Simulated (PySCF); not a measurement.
# Geometry relaxation of C2H3F3N

The run: geometry relaxation of C2H3F3N, multiplicity 2. Method and program: PBE0-D3(BJ)/def2-SVP geometry optimisation, gas phase (PySCF 2.14.0).

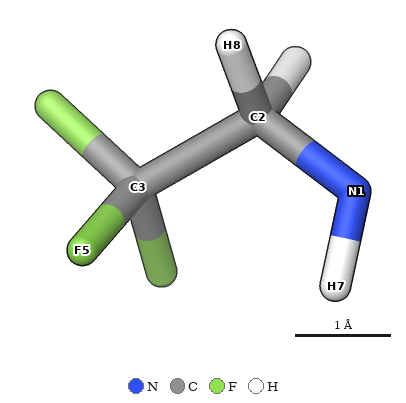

Fig. 1: The structure as given in the input (stick view, seen at a tilt; atoms are numbered from 1 in the order of the input).

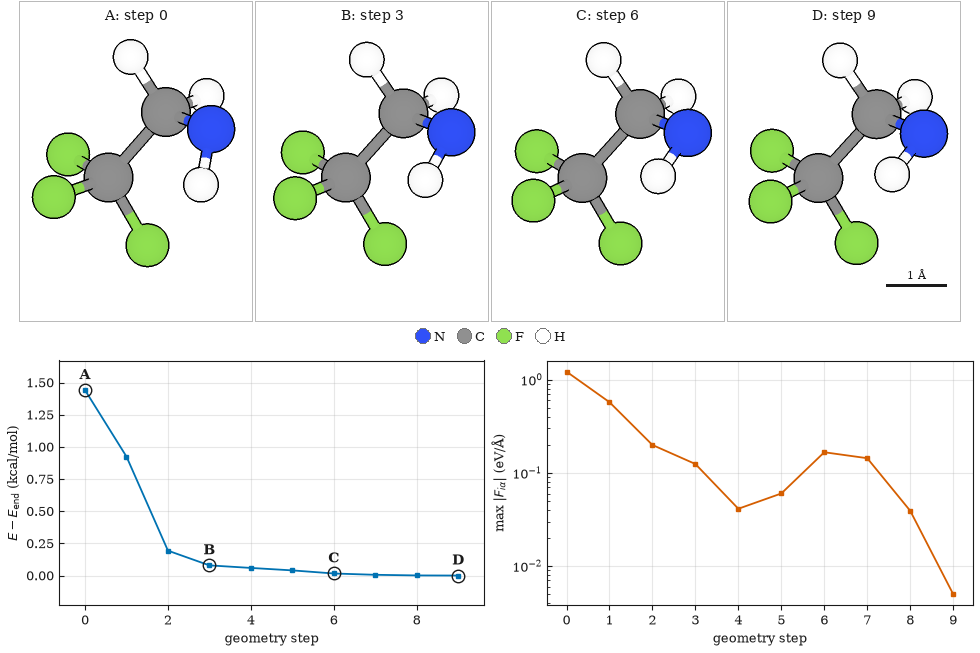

Fig. 2: Frames of the relaxation (ball-and-stick view, seen at a tilt) above the curves, on which the letters mark them (steps are counted from 0).

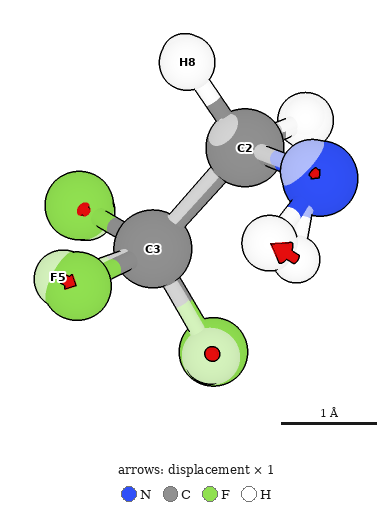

Fig. 3: Start (faint) and end (solid) with the displacements as red arrows, at true length (ball-and-stick view, seen at a tilt). The two geometries are laid on each other by the best rigid fit. Over 9 geometry steps the energy falls by 1.44 kcal/mol. The largest force component goes from 1.2 to 0.005 eV/Å. H7 moves most after the best rigid fit: 0.36 Å. By element the largest moves are H 0.36 Å, F 0.17 Å, N 0.12 Å, C 0.07 Å. Distances before and after: N1–C2 1.386 → 1.423 Å, C2–C3 1.534 → 1.515 Å, N1–H7 1.016 → 1.031 Å, C3–F4 1.342 → 1.333 Å. Among the angles that change: C2–N1–H7 113.8° → 107.6°. (Atoms are counted from 1 in the order of the input.)

These pictures come from the run below.

### Input file
```
{"job": {"xc": "PBE0", "basis": "def2-SVP", "d3": "d3bj", "grid": 1, "kind": "geom"}, "charge": 0, "multiplicity": 2}
N     -0.146764    -1.273839    -0.265344
C      0.800375    -0.263064    -0.313206
C      0.726405     0.815382     0.775428
F      1.686938     1.740206     0.627610
F      0.865962     0.298637     2.004125
F     -0.446859     1.462969     0.760376
H     -0.802766    -1.185488     0.506043
H      1.809205    -0.713431    -0.287403
H      0.746278     0.233960    -1.298827
```

The first line tells a small driver script what to run in PySCF; the rest is the geometry in Å.

Launch command:
```bash
OMP_NUM_THREADS=1 python <driver script> task.json out
```

### Log
```
step   0  E = -431.48201959  max force = 0.023742
step   1  E = -431.48284228  max force = 0.011160
step   2  E = -431.48400683  max force = 0.003876
step   3  E = -431.48418914  max force = 0.002421
step   4  E = -431.48422078  max force = 0.000802
step   5  E = -431.48425123  max force = 0.001169
step   6  E = -431.48428960  max force = 0.003238
step   7  E = -431.48430586  max force = 0.002794
step   8  E = -431.48431365  max force = 0.000763
step   9  E = -431.48431527  max force = 0.000097
optimisation converged
```

### Trajectory as extended XYZ (Å, eV, eV/Å), 10 frames, from step=0 to step=9
```
9
Properties=species:S:1:pos:R:3:forces:R:3 step=0 energy=-11741.22380
N    -0.1468   -1.2738   -0.2653   -0.5808  -1.2209  -0.5313
C     0.8004   -0.2631   -0.3132    0.4137   1.1050   0.6053
C     0.7264    0.8154    0.7754    0.2664   0.3252   0.0271
F     1.6869    1.7402    0.6276   -0.1287  -0.2929  -0.1410
F     0.8660    0.2986    2.0041   -0.0630  -0.1517  -0.2405
F    -0.4469    1.4630    0.7604    0.0505  -0.2457  -0.1380
H    -0.8028   -1.1855    0.5060   -0.1695   0.2696   0.4331
H     1.8092   -0.7134   -0.2874    0.1580   0.0578   0.0408
H     0.7463    0.2340   -1.2988    0.0534   0.1535  -0.0556
9
Properties=species:S:1:pos:R:3:forces:R:3 step=1 energy=-11741.24618
N     0.2406   -1.5165    0.2380    0.0509  -0.0695   0.2577
C     1.0835   -0.3744    0.1112   -0.0599  -0.1547  -0.5739
C     0.4283    0.9643    0.3456   -0.2279  -0.1293  -0.4249
F     1.2662    1.9666    0.0975    0.0789   0.1018   0.1962
F    -0.0555    1.0939    1.5800    0.0803   0.0463   0.1563
F    -0.6098    1.0881   -0.4989    0.0062   0.1134   0.1359
H    -0.5614   -1.2709    0.8376    0.0192   0.0263  -0.0286
H     1.9904   -0.4918    0.7331   -0.0490   0.0688   0.1804
H     1.4600   -0.3409   -0.9303    0.1013  -0.0030   0.1009
9
Properties=species:S:1:pos:R:3:forces:R:3 step=2 energy=-11741.27787
N     0.2529   -1.5315    0.2633    0.0357   0.0336   0.0476
C     1.0754   -0.3814    0.0827   -0.0847  -0.0104  -0.1993
C     0.4199    0.9616    0.3259   -0.1364   0.0328  -0.1743
F     1.2703    1.9656    0.1229    0.0708   0.0156  -0.0655
F    -0.0407    1.0689    1.5736   -0.0642  -0.0937   0.1583
F    -0.6283    1.1325   -0.4953    0.1716  -0.0057   0.1114
H    -0.5546   -1.2644    0.8450    0.0101  -0.0005   0.0038
H     1.9625   -0.4646    0.7407   -0.0037   0.0499   0.0780
H     1.4850   -0.3683   -0.9448    0.0008  -0.0216   0.0401
9
Properties=species:S:1:pos:R:3:forces:R:3 step=3 energy=-11741.28283
N     0.2574   -1.5321    0.2755    0.0019   0.0205  -0.0441
C     1.0693   -0.3805    0.0677    0.0136  -0.0307   0.0574
C     0.4167    0.9605    0.3189   -0.0383  -0.0353  -0.1245
F     1.2786    1.9595    0.1281   -0.0281   0.0054   0.0316
F    -0.0425    1.0395    1.5734   -0.0109   0.0292   0.0012
F    -0.6260    1.1508   -0.4973    0.0479   0.0334   0.0616
H    -0.5483   -1.2578    0.8558    0.0120  -0.0085   0.0211
H     1.9459   -0.4423    0.7448    0.0204   0.0001  -0.0052
H     1.4913   -0.3791   -0.9529   -0.0185  -0.0140   0.0009
9
Properties=species:S:1:pos:R:3:forces:R:3 step=4 energy=-11741.28369
N     0.2576   -1.5334    0.2739   -0.0114   0.0106  -0.0286
C     1.0681   -0.3815    0.0667    0.0086  -0.0076   0.0365
C     0.4159    0.9610    0.3165   -0.0331   0.0148  -0.0412
F     1.2795    1.9598    0.1338    0.0146  -0.0033   0.0144
F    -0.0486    1.0398    1.5697   -0.0008  -0.0051   0.0184
F    -0.6226    1.1607   -0.5000    0.0143  -0.0099  -0.0009
H    -0.5420   -1.2634    0.8647    0.0105  -0.0030   0.0211
H     1.9460   -0.4429    0.7430    0.0026   0.0077  -0.0108
H     1.4884   -0.3816   -0.9542   -0.0053  -0.0044  -0.0088
9
Properties=species:S:1:pos:R:3:forces:R:3 step=5 energy=-11741.28452
N     0.2551   -1.5330    0.2710   -0.0231  -0.0067  -0.0080
C     1.0654   -0.3817    0.0641    0.0064   0.0041  -0.0171
C     0.4140    0.9619    0.3129    0.0129   0.0174   0.0601
F     1.2843    1.9581    0.1468    0.0154  -0.0020  -0.0099
F    -0.0606    1.0359    1.5637   -0.0056  -0.0158   0.0028
F    -0.6150    1.1720   -0.5101   -0.0102  -0.0148  -0.0348
H    -0.5289   -1.2694    0.8853    0.0111   0.0037   0.0185
H     1.9455   -0.4429    0.7382   -0.0115   0.0120  -0.0044
H     1.4825   -0.3825   -0.9580    0.0045   0.0020  -0.0073
9
Properties=species:S:1:pos:R:3:forces:R:3 step=6 energy=-11741.28557
N     0.2467   -1.5307    0.2661   -0.0334  -0.0269   0.0157
C     1.0592   -0.3824    0.0557    0.0139   0.0208  -0.0691
C     0.4112    0.9631    0.3070    0.0584   0.0218   0.1665
F     1.2937    1.9542    0.1764    0.0104  -0.0115  -0.0210
F    -0.0898    1.0238    1.5501    0.0138  -0.0221  -0.0320
F    -0.5954    1.1946   -0.5336   -0.0613  -0.0090  -0.0845
H    -0.4959   -1.2775    0.9342    0.0090   0.0087   0.0105
H     1.9418   -0.4432    0.7266   -0.0173   0.0081   0.0106
H     1.4708   -0.3834   -0.9686    0.0064   0.0101   0.0033
9
Properties=species:S:1:pos:R:3:forces:R:3 step=7 energy=-11741.28601
N     0.2394   -1.5282    0.2636   -0.0235  -0.0256   0.0153
C     1.0551   -0.3828    0.0490    0.0143   0.0163  -0.0618
C     0.4097    0.9635    0.3042    0.0546   0.0102   0.1437
F     1.2993    1.9509    0.1959   -0.0007  -0.0093  -0.0208
F    -0.1083    1.0140    1.5408    0.0126  -0.0085  -0.0388
F    -0.5826    1.2074   -0.5502   -0.0504   0.0004  -0.0583
H    -0.4720   -1.2799    0.9668    0.0045   0.0063   0.0031
H     1.9379   -0.4441    0.7198   -0.0149   0.0045   0.0131
H     1.4639   -0.3824   -0.9761    0.0035   0.0057   0.0046
9
Properties=species:S:1:pos:R:3:forces:R:3 step=8 energy=-11741.28622
N     0.2365   -1.5274    0.2627   -0.0077  -0.0057   0.0028
C     1.0544   -0.3830    0.0464    0.0046   0.0061  -0.0194
C     0.4100    0.9633    0.3050    0.0158  -0.0002   0.0392
F     1.3001    1.9502    0.1999   -0.0019  -0.0041  -0.0072
F    -0.1124    1.0111    1.5387    0.0105   0.0009  -0.0186
F    -0.5798    1.2085   -0.5546   -0.0182   0.0041  -0.0119
H    -0.4652   -1.2783    0.9754    0.0011  -0.0003   0.0018
H     1.9355   -0.4450    0.7190   -0.0040  -0.0013   0.0085
H     1.4631   -0.3809   -0.9786   -0.0002   0.0004   0.0047
9
Properties=species:S:1:pos:R:3:forces:R:3 step=9 energy=-11741.28626
N     0.2365   -1.5274    0.2622   -0.0050   0.0019  -0.0038
C     1.0548   -0.3828    0.0463    0.0004  -0.0006  -0.0011
C     0.4104    0.9633    0.3056   -0.0015  -0.0027  -0.0021
F     1.2995    1.9505    0.1976    0.0001  -0.0012  -0.0038
F    -0.1100    1.0115    1.5394    0.0048   0.0040  -0.0011
F    -0.5816    1.2068   -0.5532   -0.0007   0.0020   0.0043
H    -0.4666   -1.2778    0.9733    0.0023  -0.0011   0.0029
H     1.9346   -0.4455    0.7207   -0.0014  -0.0010   0.0033
H     1.4646   -0.3803   -0.9780    0.0010  -0.0013   0.0014
```

### Key numbers

```tsv
quantity	value
outcome	converged
total energy	−431.484315 hartree
⟨S²⟩	0.754
dipole moment	0.93 D
point group	C1
hardware	1 CPU thread, shared host
wall time	49 s
peak memory	0.78 GiB
```

Hardware: one thread of Arm Neoverse V2. The machine was shared with other jobs.
